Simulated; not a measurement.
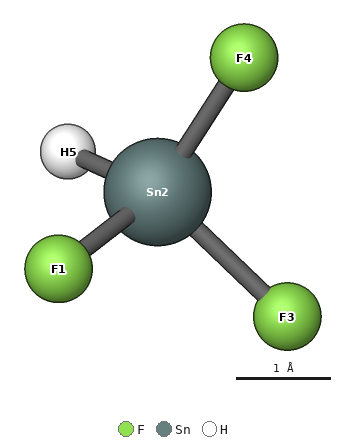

The structure as given in the input (ball-and-stick view, seen at a tilt; atoms are numbered from 1 in the order of the input). Sticks mark near contacts.

## Molecular dynamics, with input and output: SnHF$_{3}$

System: SnHF$_{3}$.
Method: RKS B3LYP/def2-SVP.

One setting was made poor on purpose. It belongs to a series of runs on one base structure; here: dynamics from the last frame of an earlier run. Figures and captions count atoms from 1; the log counts them from 0 in places.

### Input file
```yaml
crystal:
  periodic: [false, false, false]
  atoms:
    - { symbol: F, position_ang: [-0.175635, -0.587107, 1.738803] }
    - { symbol: Sn, position_ang: [0.1937, -0.057579, -0.033531] }
    - { symbol: F, position_ang: [-0.871678, 1.571295, -0.256018] }
    - { symbol: F, position_ang: [-0.670798, -1.365022, -1.15792] }
    - { symbol: H, position_ang: [1.850936, 0.119573, -0.24072] }
basis:
  gaussian: { orbitals: def2-SVP }
hamiltonian:
  xc: b3lyp
md:
  timestep: 4.0
  n_steps: 40
  ensemble: nvt_langevin
  temperature: 300.0
  initial_velocities: maxwell_boltzmann
  seed: 268408
  friction: 0.005
scf:
  lower_state_search: "off"
```

Run as:
```bash
dft run input.yaml --threads 1 --pin off --max-ram 2048MiB --backend cpu --events-out ev --progress --plain --runs-dir out
```

### Output
```
Engine: dft, aarch64-unknown-linux-gnu
Functional definition: B3LYP
  parameter a0 = 0.2
  parameter ax = 0.72
  parameter ac = 0.81
  exchange = (1 - a0 - ax)*slater_x + ax*b88_x + a0*exact_x
  correlation = (1 - ac)*vwn_rpa_c + ac*lyp_c
these checks for a lower state are left out or cut short: stability, starts, cluster_reference, orbital_swaps, neighbouring_geometries, increment
840 factors; integrals over basis functions are off by at most 3.0e-4 eV
mean field evaluation 1: about -13989.1256 eV, gradient 6.0e1 eV
mean field evaluation 2: about -13969.3883 eV, gradient 1.3e2 eV
mean field evaluation 4: about -13995.1683 eV, gradient 5.0e0 eV
mean field evaluation 8: about -13995.2398 eV, gradient 7.4e-2 eV
mean field evaluation 16: about -13995.2398 eV, gradient 7.9e-6 eV
mean field -13995.23983594 eV, -514.3155776566 hartree, gradient 7.9e-6 eV, S^2 0.000000; 0 other end points of the search recorded, 0 dependent functions left out
the calculation of the forces begins
reference -13995.24005487 eV, -514.3155857020 hartree; 25, 25 occupied and 48, 48 virtual orbitals, 840 factors
md step     0: t =     0.00 fs  T =   240.0 K  F+E_penalty+E_count = -13995.23983594 eV  E_kin = 0.155112 eV  (13 SCF iters)
these checks for a lower state are left out or cut short: stability, starts, cluster_reference, orbital_swaps, neighbouring_geometries, increment
840 factors; integrals over basis functions are off by at most 3.0e-4 eV
mean field -13995.22420461 eV, -514.3150032157 hartree, gradient 2.3e-6 eV, S^2 0.000000; 0 other end points of the search recorded, 0 dependent functions left out
[... from here on the field's lines of each further geometry are left out, up to the last ...]
md step     1: t =     4.00 fs  T =   223.1 K  F+E_penalty+E_count = -13995.22420461 eV  E_kin = 0.144222 eV  (20 SCF iters)
md step     2: t =     8.00 fs  T =   245.2 K  F+E_penalty+E_count = -13995.20558806 eV  E_kin = 0.158503 eV  (20 SCF iters)
md step     3: t =    12.00 fs  T =   268.5 K  F+E_penalty+E_count = -13995.20079176 eV  E_kin = 0.173511 eV  (21 SCF iters)
md step     4: t =    16.00 fs  T =   244.6 K  F+E_penalty+E_count = -13995.18131648 eV  E_kin = 0.158089 eV  (20 SCF iters)
md step     5: t =    20.00 fs  T =   216.1 K  F+E_penalty+E_count = -13995.19036650 eV  E_kin = 0.139653 eV  (20 SCF iters)
md step     6: t =    24.00 fs  T =   220.7 K  F+E_penalty+E_count = -13995.20472944 eV  E_kin = 0.142643 eV  (20 SCF iters)
md step     7: t =    28.00 fs  T =   269.6 K  F+E_penalty+E_count = -13995.24680491 eV  E_kin = 0.174247 eV  (20 SCF iters)
md step     8: t =    32.00 fs  T =   325.1 K  F+E_penalty+E_count = -13995.24994467 eV  E_kin = 0.210120 eV  (20 SCF iters)
md step     9: t =    36.00 fs  T =   299.0 K  F+E_penalty+E_count = -13995.22864523 eV  E_kin = 0.193244 eV  (20 SCF iters)
md step    10: t =    40.00 fs  T =   269.1 K  F+E_penalty+E_count = -13995.18031926 eV  E_kin = 0.173923 eV  (20 SCF iters)
md step    11: t =    44.00 fs  T =   189.9 K  F+E_penalty+E_count = -13995.15407647 eV  E_kin = 0.122708 eV  (21 SCF iters)
md step    12: t =    48.00 fs  T =   197.3 K  F+E_penalty+E_count = -13995.15575372 eV  E_kin = 0.127515 eV  (21 SCF iters)
md step    13: t =    52.00 fs  T =   259.2 K  F+E_penalty+E_count = -13995.19486828 eV  E_kin = 0.167533 eV  (20 SCF iters)
md step    14: t =    56.00 fs  T =   319.4 K  F+E_penalty+E_count = -13995.22551629 eV  E_kin = 0.206400 eV  (20 SCF iters)
md step    15: t =    60.00 fs  T =   291.3 K  F+E_penalty+E_count = -13995.24963936 eV  E_kin = 0.188260 eV  (20 SCF iters)
md step    16: t =    64.00 fs  T =   248.9 K  F+E_penalty+E_count = -13995.22373547 eV  E_kin = 0.160867 eV  (20 SCF iters)
md step    17: t =    68.00 fs  T =   267.4 K  F+E_penalty+E_count = -13995.18952479 eV  E_kin = 0.172821 eV  (20 SCF iters)
md step    18: t =    72.00 fs  T =   206.8 K  F+E_penalty+E_count = -13995.16318606 eV  E_kin = 0.133683 eV  (20 SCF iters)
md step    19: t =    76.00 fs  T =   202.5 K  F+E_penalty+E_count = -13995.18284544 eV  E_kin = 0.130863 eV  (20 SCF iters)
md step    20: t =    80.00 fs  T =   223.8 K  F+E_penalty+E_count = -13995.21845959 eV  E_kin = 0.144639 eV  (20 SCF iters)
md step    21: t =    84.00 fs  T =   210.6 K  F+E_penalty+E_count = -13995.23856725 eV  E_kin = 0.136115 eV  (20 SCF iters)
md step    22: t =    88.00 fs  T =   223.4 K  F+E_penalty+E_count = -13995.23303577 eV  E_kin = 0.144391 eV  (20 SCF iters)
md step    23: t =    92.00 fs  T =   190.4 K  F+E_penalty+E_count = -13995.21772954 eV  E_kin = 0.123076 eV  (20 SCF iters)
md step    24: t =    96.00 fs  T =   193.4 K  F+E_penalty+E_count = -13995.19980981 eV  E_kin = 0.124984 eV  (20 SCF iters)
md step    25: t =   100.00 fs  T =   160.8 K  F+E_penalty+E_count = -13995.18763685 eV  E_kin = 0.103916 eV  (20 SCF iters)
md step    26: t =   104.00 fs  T =   149.4 K  F+E_penalty+E_count = -13995.19314179 eV  E_kin = 0.096525 eV  (21 SCF iters)
md step    27: t =   108.00 fs  T =   161.3 K  F+E_penalty+E_count = -13995.19584131 eV  E_kin = 0.104219 eV  (21 SCF iters)
md step    28: t =   112.00 fs  T =   161.2 K  F+E_penalty+E_count = -13995.19636310 eV  E_kin = 0.104180 eV  (20 SCF iters)
md step    29: t =   116.00 fs  T =   190.7 K  F+E_penalty+E_count = -13995.19669579 eV  E_kin = 0.123257 eV  (20 SCF iters)
md step    30: t =   120.00 fs  T =   162.6 K  F+E_penalty+E_count = -13995.19446670 eV  E_kin = 0.105107 eV  (20 SCF iters)
md step    31: t =   124.00 fs  T =   146.8 K  F+E_penalty+E_count = -13995.20509424 eV  E_kin = 0.094900 eV  (20 SCF iters)
md step    32: t =   128.00 fs  T =   235.0 K  F+E_penalty+E_count = -13995.21354924 eV  E_kin = 0.151889 eV  (20 SCF iters)
md step    33: t =   132.00 fs  T =   205.5 K  F+E_penalty+E_count = -13995.21568175 eV  E_kin = 0.132819 eV  (20 SCF iters)
md step    34: t =   136.00 fs  T =   170.2 K  F+E_penalty+E_count = -13995.20056553 eV  E_kin = 0.109990 eV  (20 SCF iters)
md step    35: t =   140.00 fs  T =   129.8 K  F+E_penalty+E_count = -13995.19326229 eV  E_kin = 0.083861 eV  (21 SCF iters)
md step    36: t =   144.00 fs  T =   140.9 K  F+E_penalty+E_count = -13995.19543667 eV  E_kin = 0.091065 eV  (21 SCF iters)
md step    37: t =   148.00 fs  T =   144.5 K  F+E_penalty+E_count = -13995.22017838 eV  E_kin = 0.093379 eV  (20 SCF iters)
md step    38: t =   152.00 fs  T =   184.5 K  F+E_penalty+E_count = -13995.23987429 eV  E_kin = 0.119253 eV  (20 SCF iters)
the calculation of the forces begins
reference -13995.24799159 eV, -514.3158773712 hartree; 25, 25 occupied and 48, 48 virtual orbitals, 840 factors
md step    39: t =   156.00 fs  T =   226.7 K  F+E_penalty+E_count = -13995.24777203 eV  E_kin = 0.146537 eV  (20 SCF iters)
these checks for a lower state are left out or cut short: stability, starts, cluster_reference, orbital_swaps, neighbouring_geometries, increment
840 factors; integrals over basis functions are off by at most 3.3e-4 eV
mean field -13995.22751075 eV, -514.3151247143 hartree, gradient 2.2e-6 eV, S^2 0.000000; 0 other end points of the search recorded, 0 dependent functions left out
the calculation of the forces begins
reference -13995.22772998 eV, -514.3151327707 hartree; 25, 25 occupied and 48, 48 virtual orbitals, 840 factors
md step    40: t =   160.00 fs  T =   212.9 K  F+E_penalty+E_count = -13995.22751075 eV  E_kin = 0.137593 eV  (20 SCF iters)
```

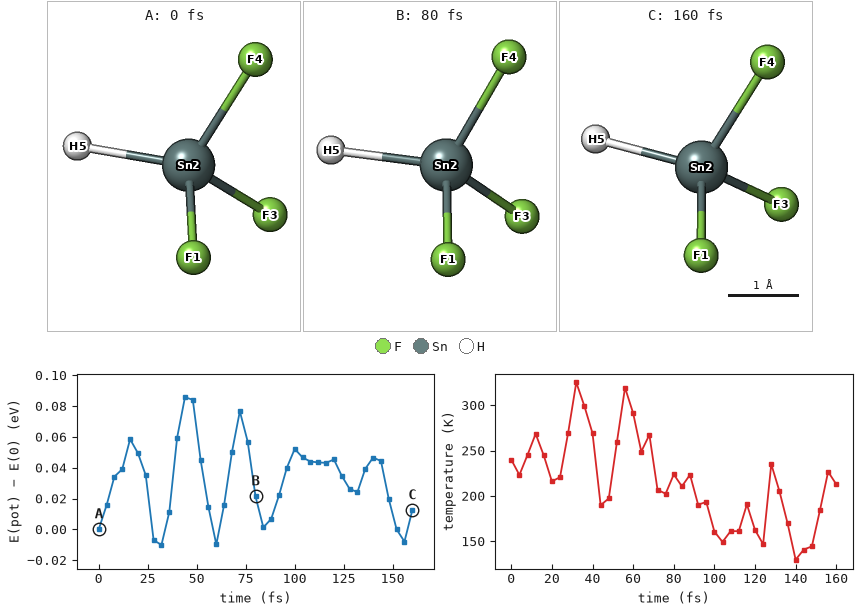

Frames of the molecular dynamics (ball-and-stick, seen at a tilt) above the curves, on which the letters mark them. The trajectory kept here has 41 frames over 160 fs. The temperature starts at 240 K, ranges from 130 to 325 K and averages 182 K over the second half. The potential energy ends 0.012 eV above its first value. After an unweighted best fit of the last frame on the first, the root-mean-square displacement is 0.13 Å.

```
Total energy: -13995.22772998 eV, -514.3151327707 hartree
Atom 0 at    -0.119175    -1.184344     1.590952 Å, force     0.084681     0.375638    -0.281454 eV/Å
Atom 1 at     0.204432    -0.055062     0.045674 Å, force     0.554341    -0.204369     0.101566 eV/Å
Atom 2 at    -0.479954     1.716566     0.264912 Å, force    -0.186212     0.312717     0.328772 eV/Å
Atom 3 at    -0.971201    -0.738623    -1.288890 Å, force    -0.287733    -0.310458    -0.334934 eV/Å
Atom 4 at     1.828120     0.087320    -0.486761 Å, force    -0.165076    -0.173528     0.186050 eV/Å
Dipole moment:     0.650228    -0.006249    -0.084540 e Å
Checks for a lower state left out: stability, starts, cluster_reference, orbital_swaps, neighbouring_geometries, increment
```

### Trajectory as extended XYZ (Å, eV, eV/Å), 18 of the 41 frames kept, from step=0 to step=40
```
5
Properties=species:S:1:pos:R:3:forces:R:3 step=0 time_fs=0.0 energy=-13995.23984 temperature=240.0
F    -0.1756   -0.5871    1.7388   -0.2448  -0.3564   1.0179
Sn    0.1937   -0.0576   -0.0335   -0.6146   0.8638  -0.9093
F    -0.8717    1.5713   -0.2560    0.5087  -0.6670   0.0158
F    -0.6708   -1.3650   -1.1579    0.1167   0.1029   0.0507
H     1.8509    0.1196   -0.2407    0.2340   0.0567  -0.1751
5
Properties=species:S:1:pos:R:3:forces:R:3 step=2 time_fs=8.0 energy=-13995.20559 temperature=245.2
F    -0.1530   -0.5921    1.7464   -0.2650  -0.2873   0.7083
Sn    0.1907   -0.0573   -0.0436    0.6071   0.3782   0.0123
F    -0.8482    1.5614   -0.1892    0.1876  -0.0894  -0.1733
F    -0.6892   -1.3375   -1.1601   -0.0816  -0.1305  -0.2413
H     1.9181   -0.0114   -0.1125   -0.4481   0.1291  -0.3060
5
Properties=species:S:1:pos:R:3:forces:R:3 step=5 time_fs=20.0 energy=-13995.19037 temperature=216.1
F    -0.1371   -0.6124    1.7734   -0.0039  -0.0553  -0.2229
Sn    0.1954   -0.0533   -0.0510    0.9155  -1.2609   0.9220
F    -0.8021    1.5334   -0.0894   -0.6124   1.2480  -0.2761
F    -0.7474   -1.2841   -1.1781   -0.0561  -0.0805  -0.1852
H     1.8995   -0.0677   -0.2131   -0.2431   0.1487  -0.2377
5
Properties=species:S:1:pos:R:3:forces:R:3 step=7 time_fs=28.0 energy=-13995.24681 temperature=269.6
F    -0.1323   -0.6315    1.7764    0.1550  -0.0448  -0.3850
Sn    0.2033   -0.0590   -0.0473    0.0073  -0.9329   0.4605
F    -0.7878    1.5557   -0.0376   -0.3048   0.7330  -0.2013
F    -0.7770   -1.2615   -1.2054    0.1615   0.1782   0.1659
H     1.8559   -0.0034   -0.4252   -0.0189   0.0665  -0.0401
5
Properties=species:S:1:pos:R:3:forces:R:3 step=9 time_fs=36.0 energy=-13995.22864 temperature=299.0
F    -0.1269   -0.6552    1.7673    0.2439  -0.1194  -0.2685
Sn    0.2121   -0.0671   -0.0408   -0.8464   0.4103  -0.1597
F    -0.7773    1.6118    0.0133    0.3602  -0.4757  -0.1480
F    -0.7939   -1.2339   -1.2287    0.2439   0.2425   0.3771
H     1.7870    0.1169   -0.6577   -0.0016  -0.0577   0.1991
5
Properties=species:S:1:pos:R:3:forces:R:3 step=12 time_fs=48.0 energy=-13995.15575 temperature=197.3
F    -0.1151   -0.6913    1.7309    0.1332  -0.3784   0.3463
Sn    0.2133   -0.0743   -0.0402   -1.1466   1.7638  -0.3002
F    -0.7338    1.6690    0.0824    0.6234  -1.1632  -0.1827
F    -0.7986   -1.1666   -1.2554   -0.0989  -0.1398   0.0667
H     1.7120    0.1943   -0.7271    0.4890  -0.0823   0.0700
5
Properties=species:S:1:pos:R:3:forces:R:3 step=14 time_fs=56.0 energy=-13995.22552 temperature=319.4
F    -0.1076   -0.7251    1.7181    0.0455  -0.3707   0.3157
Sn    0.2069   -0.0677   -0.0449    0.5122   1.4414   0.0021
F    -0.6808    1.6626    0.1164    0.2491  -0.5250  -0.2172
F    -0.8099   -1.1201   -1.2607   -0.3278  -0.3594  -0.3159
H     1.8499    0.1501   -0.5657   -0.4790  -0.1864   0.2153
5
Properties=species:S:1:pos:R:3:forces:R:3 step=16 time_fs=64.0 energy=-13995.22373 temperature=248.9
F    -0.0940   -0.7625    1.7063   -0.0936  -0.2960   0.1873
Sn    0.1983   -0.0537   -0.0501    0.5477  -0.1557   0.6676
F    -0.6341    1.6368    0.1404   -0.4233   0.7914  -0.1549
F    -0.8300   -1.0846   -1.2689   -0.3538  -0.3286  -0.4408
H     1.8480    0.0453   -0.3164    0.3230  -0.0110  -0.2591
5
Properties=species:S:1:pos:R:3:forces:R:3 step=19 time_fs=76.0 energy=-13995.18284 temperature=202.5
F    -0.0723   -0.8375    1.6700   -0.2930  -0.2768   0.4225
Sn    0.1903   -0.0426   -0.0467    0.9052  -1.1339  -0.0173
F    -0.5807    1.6608    0.1679   -0.5031   1.0760  -0.0917
F    -0.8693   -1.0505   -1.3031    0.0418   0.1675   0.0242
H     1.8874   -0.1443   -0.2104   -0.1508   0.1672  -0.3376
5
Properties=species:S:1:pos:R:3:forces:R:3 step=21 time_fs=84.0 energy=-13995.23857 temperature=210.6
F    -0.0704   -0.8889    1.6637   -0.1854  -0.0765   0.1551
Sn    0.1915   -0.0460   -0.0402   -0.2094  -0.1861  -0.2090
F    -0.5713    1.7209    0.1844    0.1374  -0.3596  -0.1801
F    -0.8870   -1.0432   -1.3227    0.2647   0.4351   0.4043
H     1.8528   -0.1764   -0.3654   -0.0073   0.1871  -0.1703
5
Properties=species:S:1:pos:R:3:forces:R:3 step=24 time_fs=96.0 energy=-13995.19981 temperature=193.4
F    -0.0712   -0.9633    1.6449    0.0141   0.1602  -0.1467
Sn    0.1875   -0.0450   -0.0320   -0.4101   0.8492  -0.2199
F    -0.5562    1.7818    0.2014    0.4547  -1.3247  -0.1366
F    -0.8703   -1.0169   -1.3304   -0.0750   0.2087   0.2716
H     1.7587   -0.0589   -0.6925    0.0164   0.1066   0.2317
5
Properties=species:S:1:pos:R:3:forces:R:3 step=26 time_fs=104.0 energy=-13995.19314 temperature=149.4
F    -0.0713   -1.0102    1.6260    0.0595   0.2220  -0.1849
Sn    0.1843   -0.0435   -0.0265    0.1693   0.7460   0.0803
F    -0.5289    1.7641    0.2064    0.1502  -0.7741   0.0217
F    -0.8520   -0.9827   -1.3234   -0.5546  -0.2146  -0.2200
H     1.7035    0.0376   -0.7820    0.1756   0.0207   0.3029
5
Properties=species:S:1:pos:R:3:forces:R:3 step=28 time_fs=112.0 energy=-13995.19636 temperature=161.2
F    -0.0669   -1.0488    1.6029    0.0277   0.2166  -0.1175
Sn    0.1822   -0.0363   -0.0217    1.2456  -0.2374   0.0711
F    -0.4958    1.7262    0.2024   -0.4465   0.5285   0.2301
F    -0.8463   -0.9575   -1.3172   -0.7234  -0.4017  -0.5275
H     1.7467    0.1203   -0.7152   -0.1034  -0.1060   0.3439
5
Properties=species:S:1:pos:R:3:forces:R:3 step=31 time_fs=124.0 energy=-13995.20509 temperature=146.8
F    -0.0580   -1.0952    1.5687   -0.1642   0.0222   0.2485
Sn    0.1869   -0.0296   -0.0062    0.8832  -1.5073  -0.5557
F    -0.4593    1.7126    0.2072   -0.8112   1.4258   0.3029
F    -0.8880   -0.9295   -1.3302   -0.0333   0.1342   0.0699
H     1.8243    0.0881   -0.4144    0.1256  -0.0749  -0.0656
5
Properties=species:S:1:pos:R:3:forces:R:3 step=33 time_fs=132.0 energy=-13995.21568 temperature=205.5
F    -0.0587   -1.1287    1.5710   -0.2524   0.0931   0.1575
Sn    0.1918   -0.0372    0.0080    0.4877  -0.6493  -0.5362
F    -0.4712    1.7483    0.2202   -0.2387   0.1199   0.0998
F    -0.9189   -0.9061   -1.3402    0.3770   0.4005   0.4377
H     1.9002   -0.0150   -0.2338   -0.3736   0.0358  -0.1588
5
Properties=species:S:1:pos:R:3:forces:R:3 step=35 time_fs=140.0 energy=-13995.19326 temperature=129.8
F    -0.0696   -1.1531    1.5775   -0.2616   0.1983   0.0364
Sn    0.1958   -0.0448    0.0206   -0.3932   0.2931  -0.1733
F    -0.4884    1.7852    0.2273    0.2457  -0.9502  -0.0079
F    -0.9402   -0.8632   -1.3329    0.3776   0.3338   0.3950
H     1.8786   -0.0982   -0.1816    0.0315   0.1251  -0.2502
5
Properties=species:S:1:pos:R:3:forces:R:3 step=38 time_fs=152.0 energy=-13995.23987 temperature=184.5
F    -0.0918   -1.1740    1.5908   -0.0743   0.3615  -0.2224
Sn    0.2015   -0.0500    0.0370   -0.4826   0.3025   0.1589
F    -0.4862    1.7654    0.2476    0.1821  -0.6746   0.1174
F    -0.9621   -0.7862   -1.3101    0.0802   0.0049   0.0670
H     1.8397   -0.0274   -0.3235    0.2945   0.0058  -0.1208
5
Properties=species:S:1:pos:R:3:forces:R:3 step=40 time_fs=160.0 energy=-13995.22751 temperature=212.9
F    -0.1192   -1.1843    1.5910    0.0847   0.3756  -0.2815
Sn    0.2044   -0.0551    0.0457    0.5543  -0.2044   0.1016
F    -0.4800    1.7166    0.2649   -0.1862   0.3127   0.3288
F    -0.9712   -0.7386   -1.2889   -0.2877  -0.3105  -0.3349
H     1.8281    0.0873   -0.4868   -0.1651  -0.1735   0.1860
```

### Results in brief

- outcome: finished
- mean temperature over the second half: 182 K
- trajectory: 40 steps, 160 fs
- ensemble: nvt_langevin
- temperature in the input: 300.0 K
- time step: 4.0 fs
- potential energy (last step): −13995.2277 eV
- mean-field energy (last step): −13995.2277 eV
- largest force (length of the vector) (last step): 0.599 eV/Å
- hardware: 1 thread of Arm Neoverse V2, 24 GiB of memory available, shared host
- wall time: 67 s
- peak memory: 0.12 GiB

### Notes

A deliberately poor setting: time step. So short a trajectory is not equilibrated. The logged temperature at the start can lie below the typed one, since it is counted over all degrees of freedom. The temperature stays far from the 300 K of the thermostat over the second half: the run isn't equilibrated.
